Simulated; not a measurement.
Single-point calculation of YbRh₂

System: YbRh₂ (Fd-3m, 6 atoms in the cell).
Method: DFT PBEsol, scalar-relativistic, plane waves, PAW, no spin polarisation.

The structure was built on a prototype by a generator; it need not be a known phase. Figures and captions count atoms from 1; the log counts them from 0 in places.

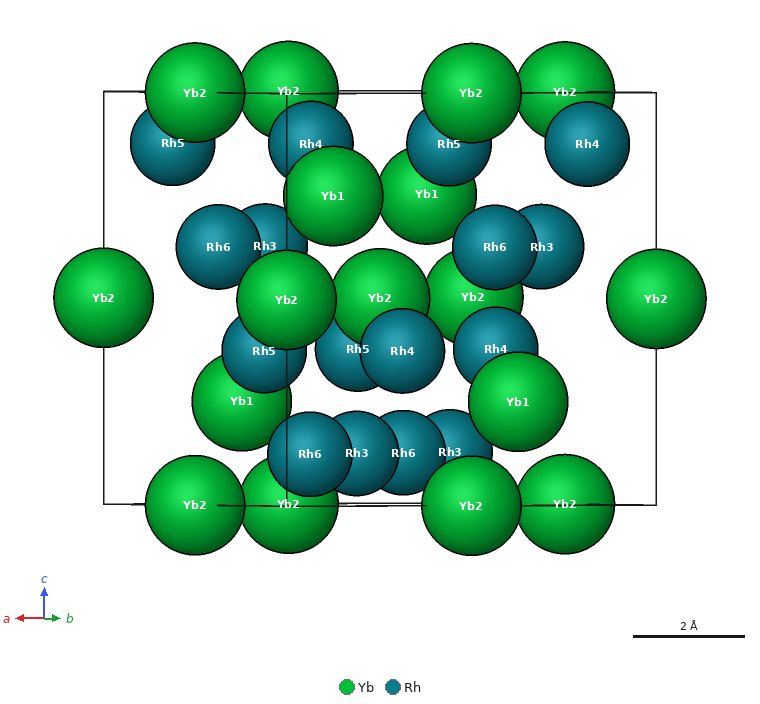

Fig. 1: The structure (spheres-only view of the cell 4 times as large as that of the calculation, set on its symmetry axes, seen at an oblique angle; atoms are numbered from 1 in the order of the input). An atom can appear more than once, as a periodic image.

Key numbers

- outcome: converged
- space group (tolerance 0.01 Å): Fd-3m (227)
- electrons treated: 116
- free energy: −52711.1266 eV
- Fermi energy: 18.902 eV
- gap on the k-point mesh: none (metallic)
- pressure: −3.00 GPa
- largest force (length of the vector): under 0.001 eV/Å
- hardware: 8 threads of Intel Xeon @ 2.50GHz (Skylake/Cascade Lake), 32 GiB of memory available, shared host
- wall time: 1.3 s (CPU time 5.8 s)
- peak memory: 0.6 GiB

The input
```yaml
crystal:
  lattice:
    - [0.0, 3.72834401, 3.72834401]
    - [3.72834401, 0.0, 3.72834401]
    - [3.72834401, 3.72834401, 0.0]
  atoms:
    - { symbol: Yb, position: [0.75, 0.75, 0.75] }
    - { symbol: Yb, position: [0.5, 0.5, 0.5] }
    - { symbol: Rh, position: [0.125, 0.125, 0.125] }
    - { symbol: Rh, position: [0.625, 0.125, 0.125] }
    - { symbol: Rh, position: [0.125, 0.625, 0.125] }
    - { symbol: Rh, position: [0.125, 0.125, 0.625] }
basis:
  ecutwfc: 420
kpoints:
  mp_grid: { grid: [4, 4, 4] }
hamiltonian:
  xc: pbesol
scf:
  occupations: { method: gaussian, width: 0.1 }
output:
  forces: true
  stress: true
  eigenvalues: true
```

Command:
```bash
dft run input.yaml --threads 8 --pin off --max-ram 14336MiB --backend cpu --events-out ev --progress --plain --runs-dir out
```

What the program printed
```
Engine: dft, x86_64-unknown-linux-gnu
Pseudopotentials: kind: paw
Pseudopotential: Yb, paw, valence charge 24, recommended cutoff 420 eV (normal), Yb.paw
Pseudopotential: Rh, paw, valence charge 17, recommended cutoff 420 eV (normal), Rh.paw
Functional definition: PBEsol
  exchange = pbesol_x
  correlation = pbesol_c
Crystal: 6 atoms, lattice volume = 103.652 Å³
Basis set: ecut = 420 eV, 2085 PW (Γ), exchange–correlation on 72×72×72 points (8 copies of the dense FFT grid, shifted against one another)
Bands: 70, of which v1, the nominal top of the filled ones, is band 58 counted from 1 (57 counted from 0)
Symmetry: 48 space group operations
Space group: Fd-3m (ITA 227), of the structure as read, at distance tolerance 4.7e-5 Å
k-points: 8 of 64
Non-local potential: Yb, projectors of the file, l = 0: 3, l = 1: 2, l = 2: 2, l = 3: 3
Non-local potential: Rh, projectors of the file, l = 0: 3, l = 1: 2, l = 2: 2, l = 3: 1
PAW form: soft (Blöchl's): semilocal exchange-correlation on the pseudo side does not see the compensation charge
PAW frozen core: Yb, regenerated for the run's functional, and the local potential with it (the file was generated under x = pbe(κ = 0.804, μ = 0.2195149727645171), c = pbe(β = 0.06672455060314922))
PAW frozen core: Rh, regenerated for the run's functional, and the local potential with it (the file was generated under x = pbe(κ = 0.804, μ = 0.2195149727645171), c = pbe(β = 0.06672455060314922))
PAW one-centre angular grid: Yb, 590 points (default); XC on 64 Gauss nodes
PAW one-centre angular grid: Rh, 590 points (default); XC on 64 Gauss nodes
Initial density: superposition of atomic densities (neutral atoms: chi_scale 0, normalization atom), corrected by the library's trained network
Initial wavefunctions: pseudopotential atomic-orbital guess
Functional: x = pbesol(κ = 0.804, μ = 0.12345679012345678), c = pbesol(β = 0.046)
SCF iter   1: F=—  HF=-52711.208904 eV  |F-HF|=—  |Δ(HF+E_count)|=         —  Δρ=3.37e-2  dr2=1.60e0  ethr=1.77e-3  ⟨swp⟩=5.8  Hψ=2371  notcnv=0  defer=4
preconditioner: auto → Kerker (q_TF=auto, 2.780 Å⁻¹)  [metal: Δε(μ)=0.085 eV  Ē_g=8.104 eV  σ=0.100 eV  W_gap=0.45  n_scr=26 (ndim 8)  ℏωp=32.6 eV  f_vac=0.000  D(μ)=9.13/eV (n_scr^D=112)]
SCF iter   2: F=—  HF=-52711.141597 eV  |F-HF|=—  |Δ(HF+E_count)|=   6.73e-2  Δρ=1.01e-2  dr2=1.68e-1  ethr=1.38e-3  ⟨swp⟩=1.9  Hψ=662  notcnv=0  defer=8
SCF iter   3: F=—  HF=-52711.127151 eV  |F-HF|=—  |Δ(HF+E_count)|=   1.44e-2  Δρ=3.44e-3  dr2=6.96e-3  ethr=1.45e-4  ⟨swp⟩=2.5  Hψ=832  notcnv=0  defer=8
SCF iter   4: F=—  HF=-52711.126742 eV  |F-HF|=—  |Δ(HF+E_count)|=   4.09e-4  Δρ=1.26e-3  dr2=1.84e-3  ethr=6.00e-6  ⟨swp⟩=2.1  Hψ=864  notcnv=0  defer=8
SCF iter   5: F=—  HF=-52711.126682 eV  |F-HF|=—  |Δ(HF+E_count)|=   5.96e-5  Δρ=1.31e-3  dr2=1.59e-3  ethr=1.59e-6  ⟨swp⟩=2.9  Hψ=1010  notcnv=0  defer=8
SCF iter   6: F=—  HF=-52711.126616 eV  |F-HF|=—  |Δ(HF+E_count)|=   6.59e-5  Δρ=3.21e-4  dr2=1.10e-4  ethr=1.37e-6  ⟨swp⟩=1.1  Hψ=590  notcnv=0  defer=8
SCF iter   7: F=—  HF=-52711.126625 eV  |F-HF|=—  |Δ(HF+E_count)|=   9.20e-6  Δρ=6.71e-5  dr2=3.95e-6  ethr=9.46e-8  ⟨swp⟩=2.1  Hψ=980  notcnv=0  defer=8
SCF iter   8: F=—  HF=-52711.126624 eV  |F-HF|=—  |Δ(HF+E_count)|=   1.72e-6  Δρ=1.79e-4  dr2=4.09e-5  ethr=3.40e-9  ⟨swp⟩=2.2  Hψ=1080  notcnv=0  defer=8
SCF iter   9: F=—  HF=-52711.126623 eV  |F-HF|=—  |Δ(HF+E_count)|=   1.21e-6  Δρ=1.62e-5  dr2=2.46e-7  ethr=3.40e-9  ⟨swp⟩=1.4  Hψ=541  notcnv=0  defer=8
SCF iter  10: F=-52711.126623 eV  HF=-52711.126623 eV  |F-HF|=5.09e-10  |Δ(HF+E_count)|=   2.36e-8  Δρ=1.61e-6  dr2=2.63e-9  ethr=8.62e-11  ⟨swp⟩=12.0  Hψ=3064  notcnv=0
SCF 1 converged in 10 iterations: F = -52711.126623 eV  dr2 = 2.63e-9
  greatest PAW one-centre occupation: 1.000 electrons in one spin orbital (limit 2), on the Rh atom at site 5 (counted from 0), in its partial waves of l = 0
```

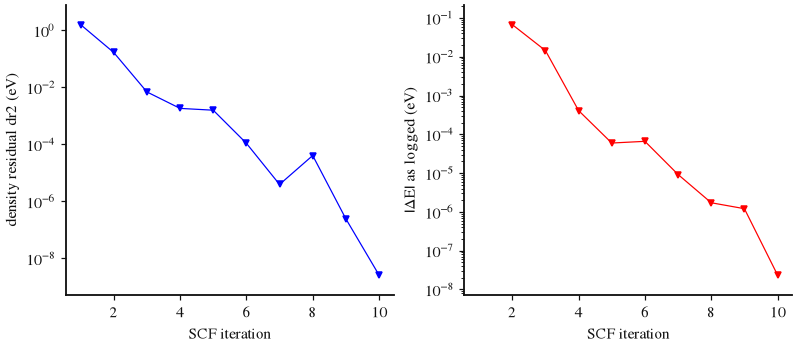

Fig. 2: Convergence of the self-consistent field: density residual dr2 and size of the energy change against the SCF iteration. The residual comes down, with one marked jump up, by a factor of about 10, at step 8.

```
SCF converged after 10 iterations
Free energy (F): -52711.126623 eV
Harris-Foulkes:  -52711.126623 eV  (|F-HF|=5.09e-10)
Internal energy: -52711.056751 eV  (E = F + TS)
E sigma→0 (E₀):  -52711.091687 eV
Entropy (-TS):   -0.069871 eV (-11.645 meV/atom)
Fermi energy:    18.902100 eV
--- Per-component energies (eV) ---
  E_band       = -132.286428
  E_kinetic    = 3022.602867
  E_local      = -17017.846855  (includes V_loc(G=0)·N_el)
  E_nonlocal   = 2505.191397
  E_hartree    = 6858.650892
  E_xc         = -1215.044554
  E_vxc        = -1528.527519  (∫ρ·V_xc dr)
  E_paw        = -28552.026179  (= ΣΔE_a)
  E_vpaw       = -831.007955  (= ΣTr[D̂ρ^β])
  E_aug_tail   = 0.003194  (compensation charges beyond the density's cutoff)
  E_ewald      = -18315.950700
  E_core_change = 3.363187  (= ΣΔE_core)
  E_smearing   = -0.069871  (= −TS)
  E_closure    = -0.000000  (closes the sum)
  Σ components = -52711.126623   (vs F -52711.126623, Δ=0.00e0)
--- Forces (eV/Å), atoms counted from 1 ---
  atom   1  Yb    -0.00000000    -0.00000000     0.00000000
  atom   2  Yb     0.00000000    -0.00000000     0.00000000
  atom   3  Rh     0.00000000    -0.00000000     0.00000000
  atom   4  Rh     0.00000000    -0.00000000     0.00000000
  atom   5  Rh     0.00000000    -0.00000000     0.00000000
  atom   6  Rh     0.00000000    -0.00000000     0.00000000
  max |Σ_I F_I| component: 2.31e-18 eV/Å
--- Stress (GPa, compression-positive) ---
       -2.996261       0.000000      -0.000000
       -0.000000      -2.996261      -0.000000
        0.000000       0.000000      -2.996261
  P = ⅓ Tr σ = -2.9963 GPa (-29.963 kbar)
--- Band table (eV; the first three rows and the last of 8) ---
  k-point 0: bands = ["-59.2290", "-59.1307", "-59.1307", "-59.1307", "-32.1791", "-32.1113", "-27.7559", "-27.2856", "-27.2856", "-27.2856", "-27.0990", "-27.0990", "-26.8830", "-26.8830", "-26.8830", "-26.8367", "-26.8367", "-26.8367", "-4.6135", "-4.6135", "-4.6135", "-4.2714", "-4.2714", "-4.2714", "12.0282", "13.3126", "14.2584", "14.2584", "14.2584", "15.2497", "15.2497", "15.6228", "15.6228", "15.6228", "18.0526", "18.0526", "18.0526", "18.1909", "18.1909", "18.1909", "18.3725", "18.3725", "18.5079", "18.5156", "18.5156", "18.5156", "18.5807", "18.5807", "18.5807", "18.6034", "18.7162", "18.7162", "18.7162", "18.7741", "18.7741", "18.7741", "19.4932", "19.4932", "20.0625", "20.0625", "20.0625", "20.4382", "20.4382", "20.4382", "21.1691", "22.6366", "22.6366", "22.6366", "26.5630", "26.5630"]
  k-point 1: bands = ["-59.2188", "-59.1410", "-59.1307", "-59.1307", "-32.1725", "-32.1184", "-27.6907", "-27.2790", "-27.2592", "-27.2592", "-27.0804", "-27.0804", "-26.9594", "-26.9076", "-26.9076", "-26.8589", "-26.8589", "-26.8367", "-4.6278", "-4.6278", "-4.6074", "-4.2857", "-4.2546", "-4.2546", "12.6393", "13.7673", "14.4422", "14.5513", "14.5513", "15.3360", "15.4372", "15.4372", "15.8134", "15.8134", "17.3442", "17.5709", "17.5709", "17.7705", "17.7705", "18.0684", "18.1807", "18.1807", "18.3459", "18.4947", "18.5310", "18.5310", "18.5626", "18.5626", "18.5770", "18.5957", "18.6281", "18.6281", "18.6360", "18.7219", "18.7219", "18.7841", "18.8498", "18.8963", "18.8963", "20.4380", "20.4895", "20.6569", "20.6569", "21.3633", "21.3633", "22.3042", "22.3042", "23.6979", "26.1266", "26.1266"]
  k-point 2: bands = ["-59.2045", "-59.1554", "-59.1307", "-59.1307", "-32.1632", "-32.1283", "-27.6116", "-27.2631", "-27.2328", "-27.2328", "-27.0591", "-27.0150", "-27.0150", "-26.9944", "-26.9944", "-26.8657", "-26.8657", "-26.8366", "-4.6407", "-4.6407", "-4.6178", "-4.2820", "-4.2392", "-4.2392", "13.3542", "14.5857", "14.8343", "14.8343", "14.9191", "15.0871", "15.9075", "15.9075", "16.4640", "16.4836", "16.5014", "16.5014", "16.6115", "16.6115", "16.8996", "16.8996", "17.9772", "18.1196", "18.1196", "18.4498", "18.4660", "18.4660", "18.5105", "18.5105", "18.5670", "18.5684", "18.5987", "18.5987", "18.6292", "18.6292", "18.6411", "18.6565", "18.7976", "18.8250", "18.8250", "20.4379", "21.1264", "21.2938", "21.2938", "21.7095", "21.7095", "22.1802", "22.1802", "22.9443", "26.1127", "26.1127"]
  k-point 7: bands = ["-59.1800", "-59.1800", "-59.1307", "-59.1307", "-32.1459", "-32.1459", "-27.4511", "-27.4511", "-27.1648", "-27.1648", "-27.0601", "-27.0601", "-27.0109", "-27.0109", "-26.9150", "-26.9150", "-26.8943", "-26.8943", "-4.6857", "-4.6857", "-4.4446", "-4.4446", "-4.1996", "-4.1996", "14.5626", "14.5626", "14.9951", "14.9951", "15.4073", "15.4073", "15.5950", "15.5950", "16.2278", "16.2278", "16.3555", "16.3555", "16.9001", "16.9001", "16.9032", "16.9032", "17.7008", "17.7008", "17.8098", "17.8098", "18.4788", "18.4788", "18.5570", "18.5570", "18.5767", "18.5767", "18.6013", "18.6013", "18.6249", "18.6249", "18.6656", "18.6656", "18.6981", "18.6981", "19.0217", "19.0217", "19.9413", "19.9413", "22.2302", "22.2302", "22.3617", "22.3617", "23.9810", "23.9810", "25.1866", "25.1866"]
```

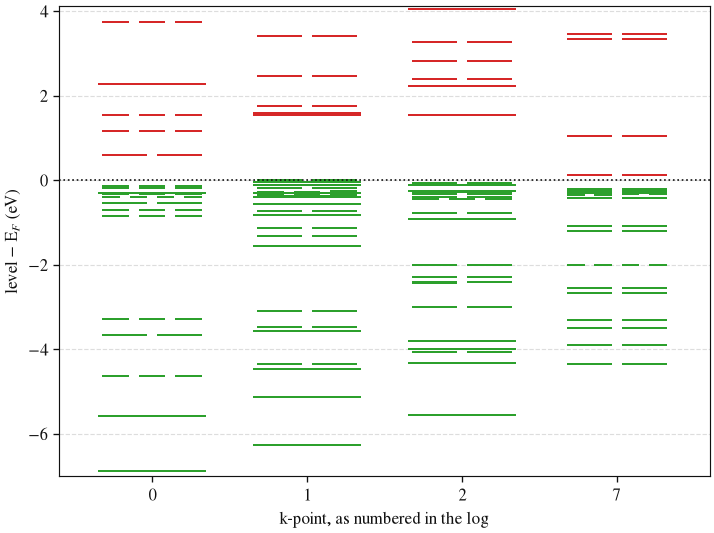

Fig. 3: Kohn–Sham levels near the Fermi level (dotted) at the few k-points that the log prints; levels within 0.02 eV of each other stand side by side. The system is metallic on the full mesh.
